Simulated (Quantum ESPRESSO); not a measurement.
## Relaxation of cell and atoms, with input and output: RhPb

RhPb (F-43m, 2 atoms in the cell), set up with Kohn-Sham DFT of a periodic cell, OLYP with D3M, PseudoDojo 0.4 SR PBE stringent (Quantum ESPRESSO 7.5).

The structure was made by swapping elements on the sites of another compound; it need not be a known phase.

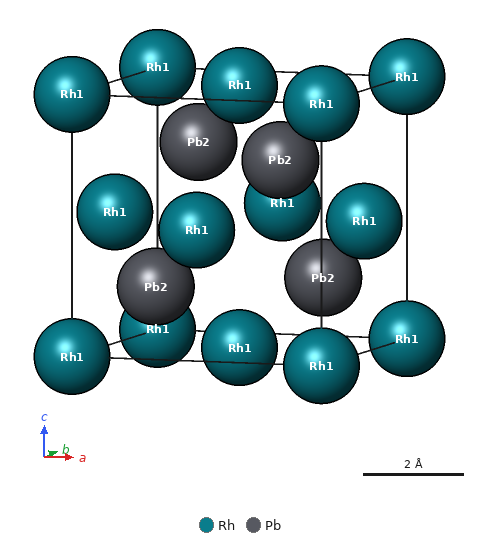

*The input geometry (spheres-only view of the cell 4 times as large as that of the calculation, set on its symmetry axes, seen slightly off an axis; atoms are numbered from 1 in the order of the input). An atom can appear more than once, as a periodic image.*

## Input
```
&CONTROL
  calculation = 'vc-relax'
  prefix = 'pwscf'
  outdir = './tmp'
  pseudo_dir = './pseudo'
  tprnfor = .true.
  tstress = .true.
  disk_io = 'low'
  nstep = 40
  forc_conv_thr = 0.0004
  etot_conv_thr = 1d-05
/
&SYSTEM
  ibrav = 0
  A = 3.75739891
  nat = 2
  ntyp = 2
  ecutwfc = 90
  nbnd = 28
  input_dft = 'olyp'
  occupations = 'smearing'
  smearing = 'fd'
  degauss = 0.00734986
  vdw_corr = 'grimme-d3'
  dftd3_version = 5
/
&ELECTRONS
  conv_thr = 4d-10
  electron_maxstep = 120
  mixing_beta = 0.5
/
&IONS
  ion_dynamics = 'bfgs'
/
&CELL
  cell_dynamics = 'bfgs'
  press = 0
  press_conv_thr = 0.3
/
ATOMIC_SPECIES
Rh   102.9055 Rh.upf
Pb   207.2000 Pb.upf
CELL_PARAMETERS alat
   0.0000000000    0.7071067815    0.7071067815
   0.7071067815    0.0000000000    0.7071067815
   0.7071067815    0.7071067815    0.0000000000
ATOMIC_POSITIONS alat
Rh     0.0000000000    0.0000000000    0.0000000000
Pb     1.0606601722    1.0606601722    1.0606601722
K_POINTS automatic
6 6 6 1 1 1
```

Machine: 1 thread of AMD EPYC (Zen 3), 24 GiB of memory available, shared host.

Command:
```bash
OMP_NUM_THREADS=1 pw.x -in pw.in > pw.out
```

## The program's output
```
This program is part of the open-source Quantum ESPRESSO suite
     for quantum simulation of materials; please cite
         "P. Giannozzi et al., J. Phys.:Condens. Matter 21 395502 (2009);
         "P. Giannozzi et al., J. Phys.:Condens. Matter 29 465901 (2017);
         "P. Giannozzi et al., J. Chem. Phys. 152 154105 (2020);
          URL
     in publications or presentations arising from this work. More details at

     Message from routine set_dft_from_name:
     OPTX untested! please test
     Message from routine set_dft_from_name:
     OPTX untested! please test

     IMPORTANT: XC functional enforced from input :
     Exchange-correlation= OLYP
                           (   0   3   6   3   0   0   0)
     Any further DFT definition will be discarded
     Please, verify this is what you really want

 program stopped due to: functional name unknown
STOP must stop!
```

## Outcome

| quantity | value |
| --- | --- |
| outcome | refused by the program |
| space group (tolerance 0.01 Å) | F-43m (216) |

Settings chosen away from the usual ones: kshift set to [1, 1, 1]. The program refused the input: “program stopped due to: functional name unknown”

Run time: the Quantum ESPRESSO run behind this (2 atoms in its input) lasted 0.1 s of wall time on one thread of AMD EPYC 7B13 (Zen 3). The machine was shared with other jobs.
